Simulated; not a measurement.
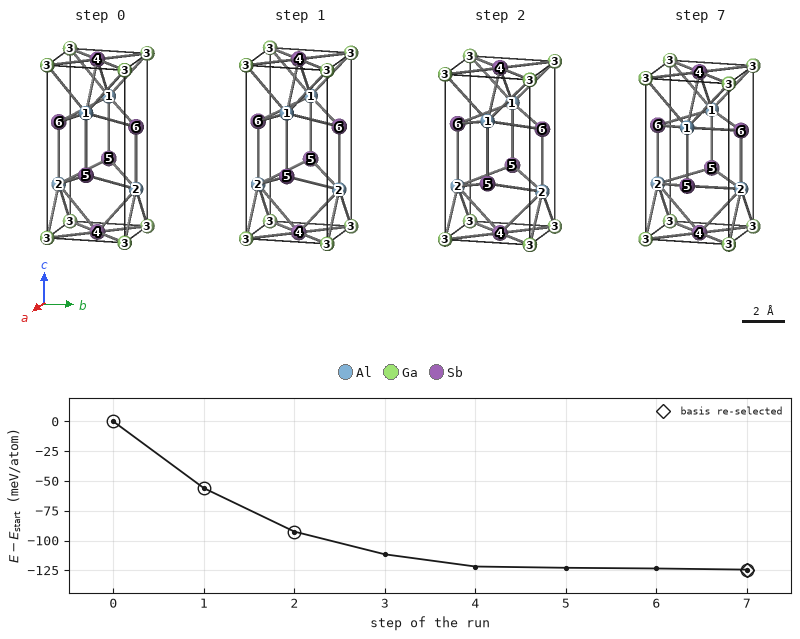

Frames of a relaxation of solid Al2GaSb3 (a generated structure, set up in P-4m2) (coarse preliminary run), marked on the history of the run. The picture is a ball-and-stick view of the cell of the calculation, seen slightly off an axis.

Level of theory: DFT PBE, scalar-relativistic, plane waves, PAW.

Input
```yaml
crystal:
  lattice:
    - [3.89281616, 0.0, 0.0]
    - [0.0, 3.89281616, 0.0]
    - [0.0, 0.0, 8.53956115]
  atoms:
    - { symbol: Al, position: [0.0, 0.5, 0.73723203] }
    - { symbol: Al, position: [0.5, 0.0, 0.26276797] }
    - { symbol: Ga, position: [0.0, 0.0, 0.0] }
    - { symbol: Sb, position: [0.5, 0.5, 0.0] }
    - { symbol: Sb, position: [0.0, 0.5, 0.37740001] }
    - { symbol: Sb, position: [0.5, 0.0, 0.62259999] }
basis:
  ecutwfc: 420
kpoints:
  mp_grid: { grid: [4, 4, 2] }
hamiltonian:
  xc: pbe
scf:
  occupations: { method: gaussian, width: 0.1 }
  lower_state_search: "off"
output:
  forces: true
  stress: true
  eigenvalues: true
relax:
  adjacent_minimum: "off"
  f_tol: 0.04
  max_steps: 70
  cell: { stress_tol: 0.4 }
```

Command:
```bash
dft run input.yaml --threads 1 --pin off --max-ram 2560MiB --backend cpu --events-out ev --progress --plain --runs-dir out
```

> What happens along the run?

Over 6 accepted moves (7 points after the start) the energy falls by 124 meV per atom. Largest force component: 0.084 eV/Å at the start, 0.003 eV/Å at the end. Pressure: 5.18 GPa at the start and 0.08 GPa at the end. The SCF was repeated once at an unchanged geometry on a basis and grid sized afresh for the cell, which shifted the energy by 1.0 meV per atom at most. The largest moves relative to the cell, 0.24 Å, are those of Sb5 and Sb6. Sb6 goes along +c. By element the largest moves are Sb 0.24 Å, Al 0.21 Å. Ga stays in place. The volume changes by +7.9 %, with a = b 3.893 → 4.190 Å (+7.6 %), c 8.540 → 7.954 Å (−6.9 %). Near-neighbour distances that change, for instance: Ga3–Sb4 2.753 → 2.963 Å, Al1–Sb5 3.073 → 2.886 Å, Al1–Ga3 2.970 → 3.114 Å, Al1–Sb4 2.970 → 3.114 Å. Bond angles that change, for instance: Al1–Sb6–Al1 140.8° → 162.4°, Al1–Sb6–Al2 109.6° → 98.8°, Al1–Sb6–Al1 83.6° → 88.7°. The space group stays P-4m2 (No. 115). Cost: 42 s on 1 thread of Arm Neoverse V2, with other jobs on the host, peak memory 0.38 GiB. Energy changes below include the shifts from bases selected anew. From step 0 to 1: Sb atoms move most (0.03 Å), volume +10.3 %, energy −56.0 meV per atom. From step 1 to 2: Sb atoms move most (0.16 Å), volume +4.2 %, energy −36.5 meV per atom. From step 2 to 7: Al atoms move most (0.18 Å), volume −6.0 %, energy −31.9 meV per atom.

Limits of the set-up: the k-point mesh may be coarse for a cell with partly filled bands.
